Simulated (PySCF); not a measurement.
NMR shielding calculation of C$_{4}$H$_{8}$O$_{2}$S

System: C$_{4}$H$_{8}$O$_{2}$S.
Method: GIAO PBE0/pcSseg-1 NMR shielding, non-relativistic, gas phase (PySCF 2.14.0).

The geometry comes from this level: GFN2-xTB. Figures and captions count atoms from 1; the log counts them from 0 in places.

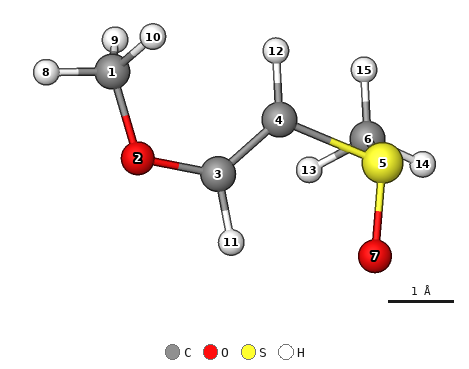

Figure 1. The structure as given in the input (ball-and-stick view, seen at a tilt; atoms are numbered from 1 in the order of the input).

Input
```
{"job": {"kind": "nmr", "xc": "PBE0", "basis": "pcSseg-1"}, "charge": 0, "multiplicity": 1}
C      2.645557     0.409596    -0.034207
O      2.005672    -0.836363     0.131313
C      0.715599    -0.918040    -0.228941
C     -0.087999     0.015044    -0.720020
S     -1.785204    -0.446522    -1.132614
C     -2.531438     0.466641     0.302277
O     -1.906912    -1.867352    -0.808687
H      3.671821     0.271322     0.300241
H      2.163482     1.183735     0.570774
H      2.639200     0.718006    -1.084007
H      0.322541    -1.915345    -0.065111
H      0.174844     1.030210    -0.955356
H     -2.088902     0.101402     1.222073
H     -3.598326     0.269676     0.298525
H     -2.344349     1.525982     0.170519
```

The first line tells a small driver script what to run in PySCF; the rest is the geometry in Å.

Command:
```bash
OMP_NUM_THREADS=1 python <driver script> task.json out
```

Log
```
coarse grid: 13104 points
cycle   1  E = -705.0092556103  dE =  1.198e+00  |g| = 9.555e-01  |ddm| = 3.583e+00
cycle   2  E = -704.3099617440  dE =  6.993e-01  |g| = 2.079e+00  |ddm| = 3.907e+00
cycle   3  E = -705.1644142957  dE = -8.545e-01  |g| = 2.795e-01  |ddm| = 3.323e+00
cycle   4  E = -705.1800560242  dE = -1.564e-02  |g| = 1.193e-01  |ddm| = 3.662e-01
cycle   5  E = -705.1831763365  dE = -3.120e-03  |g| = 2.378e-02  |ddm| = 1.110e-01
cycle   6  E = -705.1832900544  dE = -1.137e-04  |g| = 9.931e-03  |ddm| = 2.519e-02
cycle   7  E = -705.1833123934  dE = -2.234e-05  |g| = 2.766e-03  |ddm| = 1.047e-02
cycle   8  E = -705.1833138428  dE = -1.449e-06  |g| = 8.236e-04  |ddm| = 3.056e-03
final grid: 121976 points
cycle   9  E = -705.2489099160  dE = -2.493e-05  |g| = 1.466e-02  |ddm| = 3.115e-02
cycle  10  E = -705.2488318755  dE =  7.804e-05  |g| = 2.467e-02  |ddm| = 3.158e-02
cycle  11  E = -705.2489497795  dE = -1.179e-04  |g| = 3.664e-03  |ddm| = 2.348e-02
cycle  12  E = -705.2489527272  dE = -2.948e-06  |g| = 3.887e-04  |ddm| = 3.579e-03
cycle  13  E = -705.2489527511  dE = -2.385e-08  |g| = 1.778e-04  |ddm| = 4.006e-04
cycle  14  E = -705.2489527569  dE = -5.879e-09  |g| = 5.000e-05  |ddm| = 2.119e-04
cycle  15  E = -705.2489527574  dE = -4.902e-10  |g| = 1.900e-05  |ddm| = 7.117e-05
```

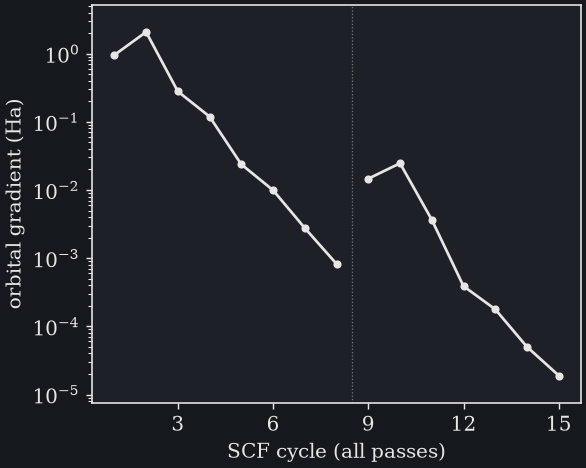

Figure 2. Convergence of the self-consistent field: orbital gradient against the SCF cycle. The dotted line marks the change from a coarse to the final integration grid. The first 8 cycles use a coarse grid, the final grid takes over at cycle 9, and the field converges after 15 cycles in all.

```
converged SCF energy = -705.2489527574

GIAO shielding tensors (ppm)
atom      isotropic    diamagn.    paramagn.     s11        s22        s33       span
  0 C      129.734     247.163    -117.429    100.108    109.227    179.866     79.757
  1 O      214.729     394.283    -179.554     74.215    224.926    345.046    270.831
  2 C       26.802     253.370    -226.568    -76.664     41.051    116.020    192.684
  3 C       73.622     267.199    -193.577      0.690     80.369    139.806    139.116
  4 S      202.840    1052.507    -849.667     49.728    129.171    429.621    379.894
  5 C      134.363     254.122    -119.758    106.112    115.222    181.756     75.644
  6 O      303.744     398.037     -94.293     87.336    327.479    496.418    409.082
  7 H       27.474      27.792      -0.319     23.421     25.938     33.062      9.641
  8 H       28.185      31.339      -3.153     25.222     26.218     33.115      7.893
  9 H       28.142      29.692      -1.549     25.126     26.004     33.297      8.171
 10 H       24.527      31.801      -7.274     20.692     23.150     29.740      9.048
 11 H       26.839      35.714      -8.875     24.927     25.971     29.620      4.693
 12 H       29.471      31.948      -2.476     26.901     28.889     32.624      5.724
 13 H       29.036      28.702       0.333     26.101     26.702     34.305      8.203
 14 H       29.794      31.237      -1.443     26.492     27.970     34.920      8.427
```

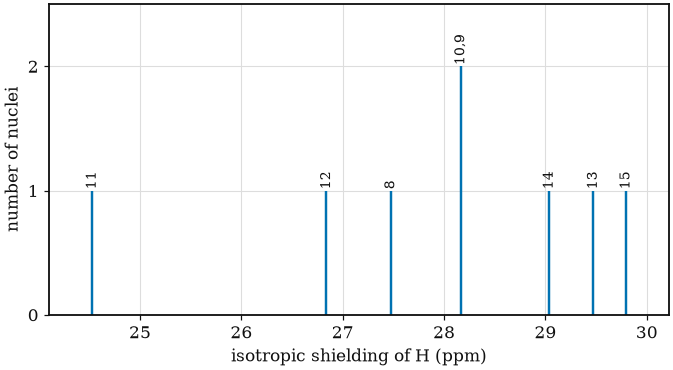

Figure 3. Isotropic shieldings of the hydrogen nuclei in this fixed geometry, labelled by atom number; shielding grows to the right, so chemical shift grows to the left. The least shielded is H11 (24.5 ppm), the most shielded H15 (29.8 ppm).

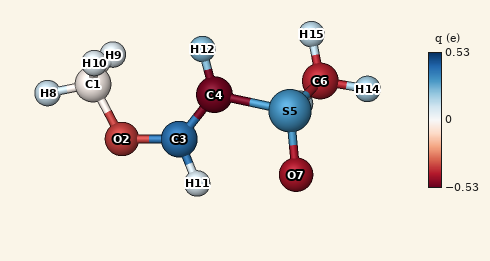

Figure 4. ESP-fitted charges, as the colour of each atom (ball-and-stick view, seen at a tilt; atoms are numbered from 1 in the order of the input). By element: C −0.50 to +0.39, O −0.43 to −0.36, S +0.32 and H +0.06 to +0.23 e.

Key numbers

```json
{"quantity": "outcome", "value": "converged"}
{"quantity": "total energy", "value": "−705.248953 hartree"}
{"quantity": "HOMO", "value": "−6.50 eV"}
{"quantity": "LUMO", "value": "0.14 eV"}
{"quantity": "dipole moment", "value": "4.63 D"}
{"quantity": "isotropic shielding, C", "value": "26.8 to 134.4 ppm"}
{"quantity": "isotropic shielding, O", "value": "214.7 to 303.7 ppm"}
{"quantity": "isotropic shielding, S", "value": "202.8 ppm"}
{"quantity": "isotropic shielding, H", "value": "24.5 to 29.8 ppm"}
{"quantity": "hardware", "value": "1 CPU thread, shared host"}
{"quantity": "wall time", "value": "10 s"}
{"quantity": "peak memory", "value": "0.85 GiB"}
```

Hardware: one thread of AMD EPYC 9R45. The machine was shared with other jobs.
